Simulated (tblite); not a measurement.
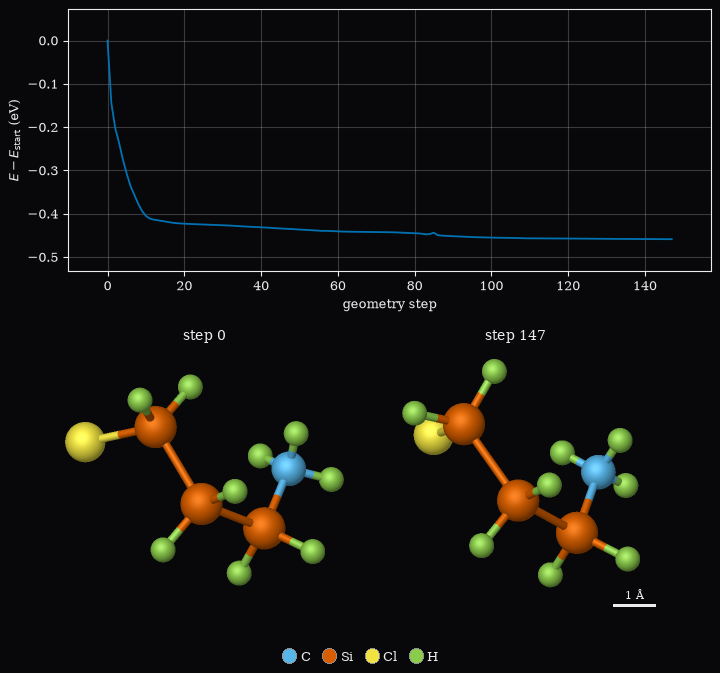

First and last geometry of a relaxation of CH$_{9}$ClSi$_{3}$, with the history of the run. A ball-and-stick model, seen from a free direction.

Method: tblite, GFN2-xTB geometry optimisation, gas phase. 

Question: What do the curves and the structures tell?

Answer: It converged. After 147 geometry steps the energy has fallen by 0.459 eV. The largest move after the best rigid fit is that of the Cl atom, 1.09 Å. Largest moves by element: Cl 1.09 Å, H 0.99 Å, Si 0.22 Å, C 0.11 Å. Some distances before and after: Si–Si 2.215 → 2.320 Å, Si–Si 2.242 → 2.328 Å, Cl–Si 2.097 → 2.040 Å, C–Si 1.847 → 1.900 Å. Bond angles that change, for instance: Si–Si–H 107.1° → 117.7°, H–Si–H 110.9° → 103.2°, Si–Si–H 104.6° → 111.5°. Among other motions, groups turn about Si–Si by about 40°. The run took 0.98 s on 1 thread of Arm Neoverse V2, on a shared host.

```csv
step,"E − E(0), eV"
0,0.0000
1,-0.1445
2,-0.2020
3,-0.2359
4,-0.2747
5,-0.3076
6,-0.3363
7,-0.3566
8,-0.3771
9,-0.3938
10,-0.4050
17,-0.4209
24,-0.4244
32,-0.4273
39,-0.4308
46,-0.4343
53,-0.4379
60,-0.4406
68,-0.4420
75,-0.4429
82,-0.4462
89,-0.4515
97,-0.4543
104,-0.4556
111,-0.4568
118,-0.4571
125,-0.4575
133,-0.4581
140,-0.4585
147,-0.4587
```
